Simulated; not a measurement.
# C4H10S (1-butanethiol): BCCD/MIDI

What is the energy change on altering one bond length of C4H10S (1-butanethiol) at BCCD/MIDI? 

Program for the calculation: unnamed code.

5 further runs of the same task are left out: 1 that didn't finish, 4 set aside as unsound or not needed.

### 1 The structure to begin with

The species is C4H10S (15 atoms), meant as a singlet with charge 0. As SMILES, `CCCCS`. The coordinates come from a PBE0-D4/def2-TZVP relaxation. This is one conformer, not always the lowest.

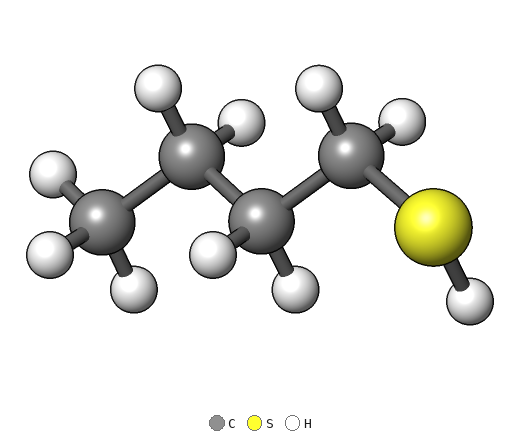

Viewed from a chosen angle; carbon grey, sulfur yellow, hydrogen white.

### 2 Energy and forces at BCCD/MIDI

molecule.yaml

```yaml
basis:
  gaussian: {orbitals: MIDI.json}
crystal:
  periodic: [false, false, false]
  atoms:
    - symbol: C
      position_ang: [-2.177500, 0.034500, 0.146000]
    - symbol: C
      position_ang: [-0.850100, 0.015500, -0.592000]
    - symbol: C
      position_ang: [0.344200, 0.092700, 0.347100]
    - symbol: C
      position_ang: [1.667600, 0.064700, -0.391700]
    - symbol: S
      position_ang: [3.123200, 0.226900, 0.673800]
    - symbol: H
      position_ang: [-2.257200, -0.810900, 0.834800]
    - symbol: H
      position_ang: [-3.021300, -0.019300, -0.545300]
    - symbol: H
      position_ang: [-2.287200, 0.949500, 0.734500]
    - symbol: H
      position_ang: [-0.777800, -0.895400, -1.197500]
    - symbol: H
      position_ang: [-0.808900, 0.852900, -1.298100]
    - symbol: H
      position_ang: [0.307500, -0.744500, 1.054000]
    - symbol: H
      position_ang: [0.289500, 1.004100, 0.951200]
    - symbol: H
      position_ang: [1.740500, 0.912500, -1.078900]
    - symbol: H
      position_ang: [1.763200, -0.840700, -0.995600]
    - symbol: H
      position_ang: [2.922200, -0.893000, 1.387000]
output: {forces: true}
hamiltonian: {pseudopotentials: {relativity: none}}
correlation: {method: bccd, electrons: all}
```

The basis set MIDI is read from a file made from the Basis Set Exchange's data (not shown).

Run with:

```bash
dft run molecule.yaml --threads 1 --pin off --max-ram 2610MiB --events-out events.jsonl --progress --plain --runs-dir runs
```

Log (excerpt; [...] marks lines left out):

```text
Warning: RAYON_NUM_THREADS=1 ignored (pool sized by the plan → 1); use --threads N
Functional definition: HF
  name "HF"
[...]
984 factors; integrals over basis functions are off by at most 4.8e-4 eV
[...]
mean field -15018.09146756 eV, -551.9046818048 hartree, gradient 2.5e-6 eV, S^2 0.000000; 0 other end points of the search recorded, 0 dependent functions left out
reference -15018.09146756 eV, -551.9046818048 hartree; 25, 25 occupied and 44, 44 virtual orbitals, 984 factors
second order -11.19659182 eV of doubles, -0.00000000 eV of singles
cycle   1  -12.21900987 eV  change    -1.0e0 eV  update   8.4e-2
[...]
cycle   9  -12.77361272 eV  change    1.9e-6 eV  update   4.2e-6
[...]
Total energy: -15030.86508027 eV, -552.3741034138 hartree
Atom 0 at    -2.177500     0.034500     0.146000 Å, force    -0.438501     0.013698     0.253214 eV/Å
Atom 1 at    -0.850100     0.015500    -0.592000 Å, force     0.059085    -0.034173    -0.518200 eV/Å
Atom 2 at     0.344200     0.092700     0.347100 Å, force    -0.002970     0.024977     0.390794 eV/Å
Atom 3 at     1.667600     0.064700    -0.391700 Å, force    -1.541341    -0.265167    -1.691313 eV/Å
Atom 4 at     3.123200     0.226900     0.673800 Å, force     2.504805     1.486651     0.959902 eV/Å
Atom 5 at    -2.257200    -0.810900     0.834800 Å, force    -0.008398    -0.334540     0.246174 eV/Å
Atom 6 at    -3.021300    -0.019300    -0.545300 Å, force    -0.302734    -0.021575    -0.274115 eV/Å
Atom 7 at    -2.287200     0.949500     0.734500 Å, force    -0.018760     0.354691     0.203455 eV/Å
Atom 8 at    -0.777800    -0.895400    -1.197500 Å, force     0.030394    -0.324839    -0.188662 eV/Å
Atom 9 at    -0.808900     0.852900    -1.298100 Å, force     0.025704     0.301648    -0.219103 eV/Å
Atom 10 at     0.307500    -0.744500     1.054000 Å, force    -0.043086    -0.318617     0.250442 eV/Å
Atom 11 at     0.289500     1.004100     0.951200 Å, force     0.000057     0.325397     0.179894 eV/Å
Atom 12 at     1.740500     0.912500    -1.078900 Å, force     0.002949     0.260366    -0.160466 eV/Å
Atom 13 at     1.763200    -0.840700    -0.995600 Å, force    -0.092027    -0.282788    -0.193424 eV/Å
Atom 14 at     2.922200    -0.893000     1.387000 Å, force    -0.175178    -1.185728     0.761410 eV/Å
Dipole moment:    -0.419782    -0.251812    -0.098045 e Å
```

Wall time 58 s (1 thread of AMD EPYC (Zen 3), shared host); peak memory 0.53 GiB.

### 3 The distorted shape

molecule.yaml

```yaml
basis:
  gaussian: {orbitals: MIDI.json}
crystal:
  periodic: [false, false, false]
  atoms:
    - symbol: C
      position_ang: [-2.196619, 0.215567, 0.266772]
    - symbol: C
      position_ang: [-0.869219, 0.196567, -0.471228]
    - symbol: C
      position_ang: [0.325081, 0.273767, 0.467872]
    - symbol: C
      position_ang: [1.648481, 0.245767, -0.270928]
    - symbol: S
      position_ang: [3.104081, 0.407967, 0.794572]
    - symbol: H
      position_ang: [-2.276319, -0.629833, 0.955572]
    - symbol: H
      position_ang: [-3.040419, 0.161767, -0.424528]
    - symbol: H
      position_ang: [-2.306319, 1.130567, 0.855272]
    - symbol: H
      position_ang: [-0.796919, -0.714333, -1.076728]
    - symbol: H
      position_ang: [-0.828019, 1.033967, -1.177328]
    - symbol: H
      position_ang: [0.288381, -0.563433, 1.174772]
    - symbol: H
      position_ang: [0.270381, 1.185167, 1.071972]
    - symbol: H
      position_ang: [1.721381, 1.093567, -0.958128]
    - symbol: H
      position_ang: [1.763200, -0.840700, -0.995600]
    - symbol: H
      position_ang: [2.903081, -0.711933, 1.507772]
output: {forces: true}
hamiltonian: {pseudopotentials: {relativity: none}}
correlation: {method: bccd, electrons: all}
```

The basis set MIDI is read from a file made from the Basis Set Exchange's data (not shown).

Run with:

```bash
dft run molecule.yaml --threads 1 --pin off --max-ram 2610MiB --events-out events.jsonl --progress --plain --runs-dir runs
```

Log (excerpt; [...] marks lines left out):

```text
Warning: RAYON_NUM_THREADS=1 ignored (pool sized by the plan → 1); use --threads N
Functional definition: HF
  name "HF"
[...]
984 factors; integrals over basis functions are off by at most 4.8e-4 eV
[...]
mean field -15017.47880374 eV, -551.8821668248 hartree, gradient 4.6e-6 eV, S^2 0.000000; 0 other end points of the search recorded, 0 dependent functions left out
reference -15017.47880374 eV, -551.8821668248 hartree; 25, 25 occupied and 44, 44 virtual orbitals, 984 factors
second order -11.31537618 eV of doubles, -0.00000000 eV of singles
cycle   1  -12.34307198 eV  change    -1.0e0 eV  update   8.7e-2
[...]
cycle   9  -12.92807857 eV  change   -6.6e-8 eV  update   5.0e-6
[...]
Total energy: -15030.40688231 eV, -552.3572649494 hartree
Atom 0 at    -2.196619     0.215567     0.266772 Å, force    -0.434444     0.023053     0.262597 eV/Å
[...]
Atom 5 at    -2.276319    -0.629833     0.955572 Å, force    -0.008823    -0.334923     0.245231 eV/Å
Atom 6 at    -3.040419     0.161767    -0.424528 Å, force    -0.300410    -0.021422    -0.274405 eV/Å
Atom 7 at    -2.306319     1.130567     0.855272 Å, force    -0.025526     0.355608     0.205913 eV/Å
Atom 8 at    -0.796919    -0.714333    -1.076728 Å, force     0.045154    -0.313146    -0.174662 eV/Å
Atom 9 at    -0.828019     1.033967    -1.177328 Å, force     0.026406     0.300441    -0.220278 eV/Å
Atom 10 at     0.288381    -0.563433     1.174772 Å, force    -0.053073    -0.303894     0.250477 eV/Å
Atom 11 at     0.270381     1.185167     1.071972 Å, force     0.040743     0.356258     0.165149 eV/Å
Atom 12 at     1.721381     1.093567    -0.958128 Å, force     0.023581     0.055590    -0.305109 eV/Å
Atom 13 at     1.763200    -0.840700    -0.995600 Å, force    -0.480294     2.987670     1.893330 eV/Å
Atom 14 at     2.903081    -0.711933     1.507772 Å, force    -0.161794    -1.172245     0.763262 eV/Å
Dipole moment:    -0.414491    -0.224752    -0.064087 e Å
```

Wall time 58 s (1 thread of AMD EPYC (Zen 3), shared host); peak memory 0.53 GiB.

### 4 Summary of results

Level: BCCD/MIDI.

| quantity | value |
| --- | --- |
| first shape: total energy | -552.37410 Eh |
| first shape: dipole moment (correlated density) | 2.40 D |
| first shape: correlation energy | -469.4 mEh |
| first shape: largest force on an atom | 3.067 eV/Å |
| distorted shape: total energy | -552.35726 Eh |
| distorted shape: dipole moment (correlated density) | 2.29 D |
| distorted shape: correlation energy | -475.1 mEh |
| distorted shape: largest force on an atom | 4.723 eV/Å |
| energy change with the C4–H14 bond stretched from 1.093 to 1.311 Å | 0.458 eV |

With the C4–H14 bond stretched from 1.093 to 1.311 Å the energy rises by 0.46 eV (10.6 kcal/mol). The first shape isn't relaxed at this level, so the change isn't measured from a minimum. The largest force (first shape) is 3.07 eV/Å: the shape isn't a stationary point for this species at this level. Mulliken charges (first shape) run from -0.44 on C1 to +0.21 on H13; they depend strongly on the basis.
